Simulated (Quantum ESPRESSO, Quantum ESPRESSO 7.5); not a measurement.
**BeS, zinc blende or diamond type, strained in the (001) plane: a series in biaxial strain in the plane**

What law, if any, do the results for BeS, zinc blende or diamond type, strained in the (001) plane follow against biaxial strain in the plane?

Method: plane-wave DFT, PBE, GBRV ultrasoft pseudopotentials, in Quantum ESPRESSO 7.5.

The structure was built from a prototype and need not be the compound's stable phase.

**1. Starting point**

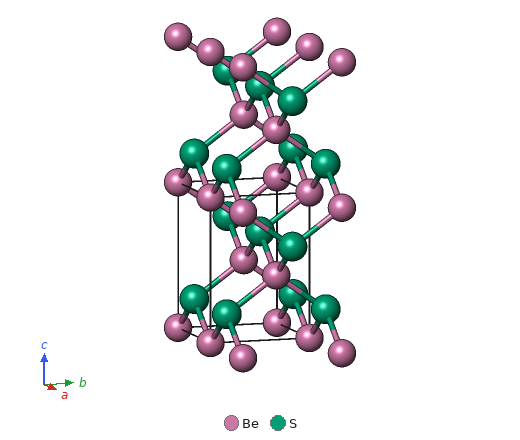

The cell as given, from the side, with the c axis up (beryllium pink, sulfur teal). 2×1×2 cells are drawn. Some periodic images of atoms are drawn too.

Set-up: The cubic cell is relaxed first; each member is held at its strain in the plane while the axis along [001] relaxes. pwcond (ikind = 0) gives the complex bands along [001] at three points across. Fixed occupations.

Members -2, -1, 0, 1 and 2 took the same steps and show in the table alone.

**2. Variable-cell relaxation of the reference**

The bulk crystal is relaxed in cell and atoms; the members are built on its lattice constants.

File ref.vc.in:

```
&control
  prefix = 'ref.vc'
  outdir = './out'
  pseudo_dir = './pseudo'
  nstep = 40
  forc_conv_thr = 0.001
  calculation = 'vc-relax'
/
&system
  ibrav = 0
  nat = 4
  ntyp = 2
  ecutwfc = 50
  ecutrho = 250
  occupations = 'fixed'
/
&electrons
  conv_thr = 1e-10
  mixing_beta = 0.6
  electron_maxstep = 120
/
&ions
/
&cell
  press_conv_thr = 0.2
/
ATOMIC_SPECIES
  Be  9.0122  be_pbe_v1.4.uspp.F.UPF
  S   32.0600  s_pbe_v1.4.uspp.F.UPF
CELL_PARAMETERS angstrom
  3.44361002437849 0.00000000000000 0.00000000000000
  0.00000000000000 3.44361002437849 0.00000000000000
  0.00000000000000 0.00000000000000 4.87000000000000
ATOMIC_POSITIONS crystal
  Be  0.000000000000 0.000000000000 0.000000000000
  S   0.500000000000 0.000000000000 0.250000000000
  Be  0.500000000000 0.500000000000 0.500000000000
  S   0.000000000000 0.500000000000 0.750000000000
K_POINTS automatic
  8 8 6 0 0 0
```

On the command line:

```bash
$ OMP_NUM_THREADS=1 mpirun -n 4 pw.x -nk 4 -in ref.vc.in > ref.vc.out
```

Log:

```text
Program PWSCF v.7.5 starts
[citation notice left out]

     Parallel version (MPI & OpenMP), running on       4 processor cores
     Number of MPI processes:                 4
     Threads/MPI process:                     1

     MPI processes distributed on     1 nodes
[...]
Current dimensions of program PWSCF are:
     Max number of different atomic species (ntypx) = 10
     Max number of k-points (npk) =  40000
     Max angular momentum in pseudopotentials (lmaxx) =  4
     Found identity + ( -0.5000 -0.5000 -0.5000) symmetry
     This is a supercell, fractional translations are disabled
     Message from routine setup:
     using ibrav=0 with symmetry is DISCOURAGED, use correct ibrav instead

     K-points division:     npool     =       4
     Subspace diagonalization in iterative solution of the eigenvalue problem:
     a serial algorithm will be used

     G-vector sticks info
     --------------------
     sticks:   dense  smooth     PW     G-vecs:    dense   smooth      PW
     Sum         845     673    213                26083    18713    3179

     Using Slab Decomposition

     bravais-lattice index     =            0
     lattice parameter (alat)  =       6.5075  a.u.
     unit-cell volume          =     389.7207 (a.u.)^3
     number of atoms/cell      =            4
     number of atomic types    =            2
     number of electrons       =        20.00
     number of Kohn-Sham states=           10
     kinetic-energy cutoff     =      50.0000  Ry
     charge density cutoff     =     250.0000  Ry
     scf convergence threshold =      1.0E-10
     mixing beta               =       0.6000
     number of iterations used =            8  plain     mixing
     energy convergence thresh.=      1.0E-04
     force convergence thresh. =      1.0E-03
     press convergence thresh. =      2.0E-01
     Exchange-correlation=  SLA  PW   PBX  PBC
                           (   1   4   3   4   0   0   0)
     nstep                     =           40

     celldm(1)=   6.507480  celldm(2)=   0.000000  celldm(3)=   0.000000
     celldm(4)=   0.000000  celldm(5)=   0.000000  celldm(6)=   0.000000

     crystal axes: (cart. coord. in units of alat)
               a(1) = (   1.000000   0.000000   0.000000 )
               a(2) = (   0.000000   1.000000   0.000000 )
               a(3) = (   0.000000   0.000000   1.414214 )

     reciprocal axes: (cart. coord. in units 2 pi/alat)
               b(1) = (  1.000000  0.000000  0.000000 )
               b(2) = (  0.000000  1.000000  0.000000 )
               b(3) = (  0.000000  0.000000  0.707107 )

     PseudoPot. # 1 for Be read from file:
     ./pseudo/be_pbe_v1.4.uspp.F.UPF
     Pseudo is Ultrasoft, Zval =  4.0
     Generated by new atomic code, or converted to UPF format
     Using radial grid of  769 points,  6 beta functions with:
                l(1) =   0
                l(2) =   0
                l(3) =   0
                l(4) =   1
                l(5) =   1
                l(6) =   2
     Q(r) pseudized with 10 coefficients,  rinner =    1.000   1.000   1.000
                                                       1.000   1.000

     PseudoPot. # 2 for S  read from file:
     ./pseudo/s_pbe_v1.4.uspp.F.UPF
     Pseudo is Ultrasoft + core correction, Zval =  6.0
     Generated by new atomic code, or converted to UPF format
     Using radial grid of  907 points,  6 beta functions with:
                l(1) =   0
                l(2) =   0
                l(3) =   1
                l(4) =   1
                l(5) =   2
                l(6) =   2
     Q(r) pseudized with  8 coefficients,  rinner =    1.300   1.300   1.300
                                                       1.300   1.300

     atomic species   valence    mass     pseudopotential
     Be                4.00     9.01220     Be( 1.00)
     S                 6.00    32.06000     S ( 1.00)

      8 Sym. Ops. (no inversion) found

   Cartesian axes

     site n.     atom                  positions (alat units)
         1        Be     tau(   1) = (   0.0000000   0.0000000   0.0000000  )
         2        S      tau(   2) = (   0.5000000   0.0000000   0.3535534  )
         3        Be     tau(   3) = (   0.5000000   0.5000000   0.7071068  )
         4        S      tau(   4) = (   0.0000000   0.5000000   1.0606602  )

     number of k points=    60
                       cart. coord. in units 2pi/alat
        k(    1) = (   0.0000000   0.0000000   0.0000000), wk =   0.0052083
        k(    2) = (   0.0000000   0.0000000   0.1178511), wk =   0.0104167
        k(    3) = (   0.0000000   0.0000000   0.2357023), wk =   0.0104167
        k(    4) = (   0.0000000   0.0000000  -0.3535534), wk =   0.0052083
        k(    5) = (   0.0000000   0.1250000   0.0000000), wk =   0.0208333
        k(    6) = (   0.0000000   0.1250000   0.1178511), wk =   0.0416667
        k(    7) = (   0.0000000   0.1250000   0.2357023), wk =   0.0416667
        k(    8) = (   0.0000000   0.1250000  -0.3535534), wk =   0.0208333
        k(    9) = (   0.0000000   0.2500000   0.0000000), wk =   0.0208333
        k(   10) = (   0.0000000   0.2500000   0.1178511), wk =   0.0416667
[...]
k(   60) = (  -0.5000000  -0.5000000  -0.3535534), wk =   0.0052083

     Dense  grid:    26083 G-vectors     FFT dimensions: (  36,  36,  48)

     Smooth grid:    18713 G-vectors     FFT dimensions: (  30,  30,  45)

     Estimated max dynamical RAM per process >      49.04 MB

     Estimated total dynamical RAM >     177.04 MB

     Initial potential from superposition of free atoms

     starting charge      19.9996, renormalised to      20.0000
     Starting wfcs are   18 randomized atomic wfcs

     total cpu time spent up to now is        2.4 secs

     per-process dynamical memory:    32.9 Mb

     Self-consistent Calculation

     iteration #  1     ecut=    50.00 Ry     beta= 0.60
     Davidson diagonalization with overlap
     ethr =  1.00E-02,  avg # of iterations =  1.9

     Threshold (ethr) on eigenvalues was too large:
     Diagonalizing with lowered threshold

     Davidson diagonalization with overlap
     ethr =  4.27E-04,  avg # of iterations =  2.0

     total cpu time spent up to now is        4.3 secs

     total energy              =    -104.99539117 Ry
     estimated scf accuracy    <       0.08684585 Ry

     iteration #  2     ecut=    50.00 Ry     beta= 0.60
[...]
total energy              =    -105.00360522 Ry
     estimated scf accuracy    <       0.00787933 Ry

     iteration #  3     ecut=    50.00 Ry     beta= 0.60
[...]
Results may differ from those at the preceding step.

     G-vector sticks info
     --------------------
     sticks:   dense  smooth     PW     G-vecs:    dense   smooth      PW
     Sum         853     673    213                26171    18761    3227

     Using Slab Decomposition

     bravais-lattice index     =            0
     lattice parameter (alat)  =       6.5075  a.u.
     unit-cell volume          =     391.5493 (a.u.)^3
     number of atoms/cell      =            4
     number of atomic types    =            2
     number of electrons       =        20.00
     number of Kohn-Sham states=           10
     kinetic-energy cutoff     =      50.0000  Ry
     charge density cutoff     =     250.0000  Ry
     scf convergence threshold =      1.0E-12
     mixing beta               =       0.6000
     number of iterations used =            8  plain     mixing
     press convergence thresh. =      2.0E-01
     Exchange-correlation=  SLA  PW   PBX  PBC
                           (   1   4   3   4   0   0   0)

     celldm(1)=   6.507480  celldm(2)=   0.000000  celldm(3)=   0.000000
     celldm(4)=   0.000000  celldm(5)=   0.000000  celldm(6)=   0.000000

     crystal axes: (cart. coord. in units of alat)
               a(1) = (   1.001568   0.000000   0.000000 )
               a(2) = (   0.000000   1.001568   0.000000 )
               a(3) = (   0.000000   0.000000   1.416404 )

     reciprocal axes: (cart. coord. in units 2 pi/alat)
               b(1) = (  0.998435 -0.000000  0.000000 )
               b(2) = ( -0.000000  0.998435  0.000000 )
               b(3) = (  0.000000  0.000000  0.706013 )

     PseudoPot. # 1 for Be read from file:
     ./pseudo/be_pbe_v1.4.uspp.F.UPF
     Pseudo is Ultrasoft, Zval =  4.0
     Generated by new atomic code, or converted to UPF format
     Using radial grid of  769 points,  6 beta functions with:
                l(1) =   0
                l(2) =   0
                l(3) =   0
                l(4) =   1
                l(5) =   1
                l(6) =   2
     Q(r) pseudized with 10 coefficients,  rinner =    1.000   1.000   1.000
                                                       1.000   1.000

     PseudoPot. # 2 for S  read from file:
     ./pseudo/s_pbe_v1.4.uspp.F.UPF
     Pseudo is Ultrasoft + core correction, Zval =  6.0
     Generated by new atomic code, or converted to UPF format
     Using radial grid of  907 points,  6 beta functions with:
                l(1) =   0
                l(2) =   0
                l(3) =   1
                l(4) =   1
                l(5) =   2
                l(6) =   2
     Q(r) pseudized with  8 coefficients,  rinner =    1.300   1.300   1.300
                                                       1.300   1.300

     atomic species   valence    mass     pseudopotential
     Be                4.00     9.01220     Be( 1.00)
     S                 6.00    32.06000     S ( 1.00)

      8 Sym. Ops. (no inversion) found

   Cartesian axes

     site n.     atom                  positions (alat units)
         1        Be     tau(   1) = (   0.0000000   0.0000000   0.0000000  )
         2        S      tau(   2) = (   0.5007839   0.0000000   0.3541010  )
         3        Be     tau(   3) = (   0.5007839   0.5007839   0.7082021  )
         4        S      tau(   4) = (   0.0000000   0.5007839   1.0623032  )

     number of k points=    60
                       cart. coord. in units 2pi/alat
        k(    1) = (   0.0000000   0.0000000   0.0000000), wk =   0.0052083
        k(    2) = (   0.0000000   0.0000000   0.1176689), wk =   0.0104167
        k(    3) = (   0.0000000   0.0000000   0.2353377), wk =   0.0104167
        k(    4) = (   0.0000000   0.0000000  -0.3530066), wk =   0.0052083
        k(    5) = (  -0.0000000   0.1248043   0.0000000), wk =   0.0208333
        k(    6) = (  -0.0000000   0.1248043   0.1176689), wk =   0.0416667
        k(    7) = (  -0.0000000   0.1248043   0.2353377), wk =   0.0416667
        k(    8) = (  -0.0000000   0.1248043  -0.3530066), wk =   0.0208333
        k(    9) = (  -0.0000000   0.2496086   0.0000000), wk =   0.0208333
        k(   10) = (  -0.0000000   0.2496086   0.1176689), wk =   0.0416667
[...]
k(   60) = (  -0.4992173  -0.4992173  -0.3530066), wk =   0.0052083

     Dense  grid:    26171 G-vectors     FFT dimensions: (  36,  36,  48)

     Smooth grid:    18761 G-vectors     FFT dimensions: (  30,  30,  45)

     Estimated max dynamical RAM per process >      49.58 MB

     Estimated total dynamical RAM >     179.14 MB

     Initial potential from superposition of free atoms

     starting charge      19.9996, renormalised to      20.0000
     Starting wfcs are   18 randomized atomic wfcs

     total cpu time spent up to now is       41.8 secs

     per-process dynamical memory:    54.0 Mb

     Self-consistent Calculation

     iteration #  1     ecut=    50.00 Ry     beta= 0.60
     Davidson diagonalization with overlap
     ethr =  1.00E-06,  avg # of iterations = 10.7

     total cpu time spent up to now is       44.7 secs

     total energy              =    -104.99796726 Ry
     estimated scf accuracy    <       0.08684582 Ry

[...]
iteration # 14     ecut=    50.00 Ry     beta= 0.60
[...]
End of self-consistent calculation

          k = 0.0000 0.0000 0.0000 (  2373 PWs)   bands (ev):

   -93.5389 -93.5389  -8.2637  -6.1767   0.3853   2.7307   2.7307   5.3111
     5.3111   5.3111

          k = 0.0000 0.0000 0.1177 (  2369 PWs)   bands (ev):

   -93.5389 -93.5389  -8.1601  -6.3774   0.7005   2.8494   2.8494   4.8402
     5.0319   5.0319

          k = 0.0000 0.0000 0.2353 (  2345 PWs)   bands (ev):

   -93.5389 -93.5389  -7.8599  -6.8560   1.5179   3.1965   3.1965   3.7925
     4.4069   4.4069

          k = 0.0000 0.0000-0.3530 (  2348 PWs)   bands (ev):

   -93.5389 -93.5389  -7.3992  -7.3992   2.6106   2.6106   3.7402   3.7402
     3.7402   3.7402

          k =-0.0000 0.1248 0.0000 (  2353 PWs)   bands (ev):

   -93.5389 -93.5389  -8.1475  -6.1659   0.5059   2.1906   2.8446   4.5653
     4.9870   5.2625

          k =-0.0000 0.1248 0.1177 (  2355 PWs)   bands (ev):

   -93.5389 -93.5389  -8.0468  -6.3499   0.7224   2.4016   2.9594   3.9075
     5.0134   5.1113

[...]
highest occupied level (ev):     5.3111

!    total energy              =    -105.00419494 Ry
     estimated scf accuracy    <          3.3E-13 Ry

     The total energy is the sum of the following terms:
     one-electron contribution =     -33.85895348 Ry
     hartree contribution      =      16.06993591 Ry
     xc contribution           =     -27.13150367 Ry
     ewald contribution        =     -60.08367370 Ry

     convergence has been achieved in  14 iterations

     Forces acting on atoms (cartesian axes, Ry/au):

     atom    1 type  1   force =     0.00000000    0.00000000    0.00000000
     atom    2 type  2   force =     0.00000000    0.00000000    0.00000002
     atom    3 type  1   force =     0.00000000    0.00000000    0.00000000
     atom    4 type  2   force =     0.00000000    0.00000000   -0.00000002

     Total force =     0.000000     Total SCF correction =     0.000000
     SCF correction compared to forces is large: reduce conv_thr to get better values

     Computing stress (Cartesian axis) and pressure

          total   stress  (Ry/bohr**3)                   (kbar)     P=        0.02
   0.00000019  -0.00000000   0.00000000            0.03       -0.00        0.00
  -0.00000000   0.00000019   0.00000000           -0.00        0.03        0.00
   0.00000000   0.00000000   0.00000002            0.00        0.00        0.00

[...]
=------------------------------------------------------------------------------=
   JOB DONE.
=------------------------------------------------------------------------------=
```

The job ended after 64 s (4 MPI ranks of Intel Xeon Platinum 8488C (Sapphire Rapids), shared host; peak memory 0.38 GiB).

Relaxation path:

```
step  energy less that of the first step (eV)  largest force (eV/Å)  volume (Å³)
   1                                   0.0000                0.0000        57.75
   2                                  -0.0003                0.0000        57.88
   3                                  -0.0004                0.0000        58.02
   4                                  -0.0004                0.0000        58.02
```

```
conventional cell, symmetrised  before  after  change
                         a (Å)   4.870  4.878  +0.2 %
                         b (Å)   4.870  4.878  +0.2 %
                         c (Å)   4.870  4.878  +0.2 %
              volume (Å³/atom)   14.44  14.51  +0.5 %
```

Final coordinates:

```cif
data_structure
_symmetry_space_group_name_H-M 'P 1'
_symmetry_Int_Tables_number 1
_cell_length_a 3.4490
_cell_length_b 3.4490
_cell_length_c 4.8775
_cell_angle_alpha 90.000
_cell_angle_beta 90.000
_cell_angle_gamma 90.000
_cell_volume 58.02
loop_
_atom_site_label
_atom_site_type_symbol
_atom_site_fract_x
_atom_site_fract_y
_atom_site_fract_z
_atom_site_occupancy
Be1 Be 0.00000 0.00000 0.00000 1
S2 S 0.50000 0.00000 0.25000 1
Be3 Be 0.50000 0.50000 0.50000 1
S4 S 0.00000 0.50000 0.75000 1
```

 The last row is no step: it is a fresh SCF in the final cell with a new plane-wave basis, -0 meV from the row before.

This step gave:

- free energy: -1428.6549 eV
- valence top, on the run's zero: 5.311 eV

(Part 1 of 6 ends here.)

[Logs are printed without paths, hosts, clocks, repeated set-up lines and the standing remarks that a program may print on its own settings, such as how far it seeks lower states.]

[Hosts, paths, dates, database ids (printed as entryN), source tags and the programs' standing remarks are cut or masked in the printed files.]

[Maps of the electrostatic potential energy from the unnamed code leave out the sawtooth potential of an applied field or a dipole correction, so their vacuum need not be flat; planar profiles and work functions include it.]
